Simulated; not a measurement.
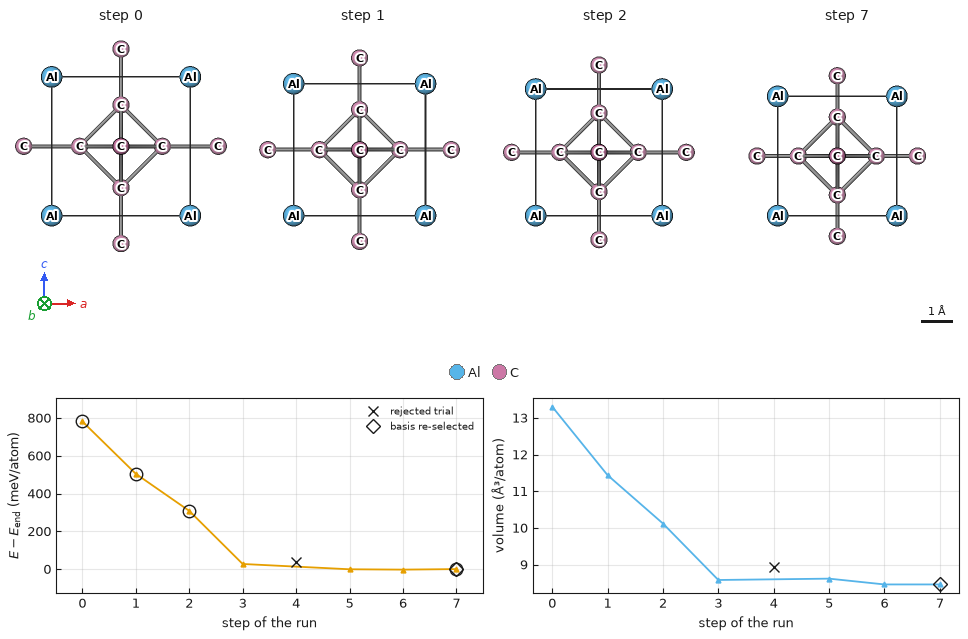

Frames of a relaxation of crystalline AlC6 (a generated structure, set up in Pm-3m) (coarse preliminary run), marked on the history of the run. The picture is a ball-and-stick view of the cell of the calculation, seen along the b axis.

These are results of an electronic-structure code, DFT PBE, scalar-relativistic, plane waves, PAW, not measurements.

The input:
```yaml
crystal:
  lattice:
    - [4.53287885, 0.0, 0.0]
    - [0.0, 4.53287885, 0.0]
    - [0.0, 0.0, 4.53287885]
  atoms:
    - { symbol: Al, position: [0.0, 0.0, 0.0] }
    - { symbol: C, position: [0.2016845, 0.5, 0.5] }
    - { symbol: C, position: [0.5, 0.5, 0.7983155] }
    - { symbol: C, position: [0.5, 0.5, 0.2016845] }
    - { symbol: C, position: [0.5, 0.2016845, 0.5] }
    - { symbol: C, position: [0.5, 0.7983155, 0.5] }
    - { symbol: C, position: [0.7983155, 0.5, 0.5] }
basis:
  ecutwfc: 420
kpoints:
  mp_grid: { grid: [4, 4, 4] }
hamiltonian:
  xc: pbe
scf:
  occupations: { method: gaussian, width: 0.1 }
  lower_state_search: "off"
output:
  forces: true
  stress: true
  eigenvalues: true
relax:
  adjacent_minimum: "off"
  f_tol: 0.04
  max_steps: 70
  cell: { stress_tol: 0.4 }
```

Run as
```bash
dft run input.yaml --threads 1 --pin off --max-ram 2048MiB --backend cpu --events-out ev --progress --plain --runs-dir out
```

### Describe the path.

After 5 accepted moves (7 points after the start) the energy has fallen by 781 meV per atom. Largest force component: 0.46 eV/Å at the start, 0.01 eV/Å at the end. Pressure: −18.86 GPa at the start and −0.07 GPa at the end. The line search rejected the trial step at point 4 of the run, counted from 0. At 1 point the geometry stayed and the basis and grid were re-selected for the new cell (energy shift of 2.8 meV per atom at most each time). The largest moves relative to the cell, 0.11 Å, are those of C2, C3, C4, C5, C6 and C7. C6 goes along +b. Al stays in place. Cell: a = b = c 4.533 → 3.898 Å (−14.0 %). Volume −36.4 %. Some distances before and after: C2–C7 1.828 → 1.349 Å, C2–C3 1.912 → 1.802 Å. The space group stays Pm-3m (No. 221). Energy changes below include the shifts from bases selected anew. From step 0 to 1: C atoms move most (0.03 Å), volume −14.0 %, energy −277 meV per atom. From step 1 to 2: C atoms move most (0.03 Å), volume −11.5 %, energy −196 meV per atom. From step 2 to 7: C atoms move most (0.06 Å), volume −16.4 %, energy −308 meV per atom.

| step | E − E(0), meV/atom | largest force component, eV/Å | pressure, GPa | volume, Å³/atom | note |
| --- | --- | --- | --- | --- | --- |
| 0 | 0.00 | 0.4560 | -18.86 | 13.305 |  |
| 1 | -276.96 | 1.6101 | -20.35 | 11.438 |  |
| 2 | -473.11 | 2.4553 | -15.45 | 10.120 |  |
| 3 | -754.15 | 2.6846 | 5.66 | 8.580 |  |
| 4 | -743.12 | 2.0925 | -13.31 | 8.927 | rejected |
| 5 | -782.23 | 0.1774 | -2.41 | 8.617 |  |
| 6 | -784.06 | 0.0047 | 0.27 | 8.459 |  |
| 7 | -781.25 | 0.0100 | -0.07 | 8.459 | same geometry, new basis |

Run time: the PBE cell relaxation behind this (7 atoms in its input) took 12 s of wall time on one thread of Intel Xeon Platinum 8259CL (Skylake/Cascade Lake), with a peak memory of 0.4 GiB. The host was shared, and the program was a development build.
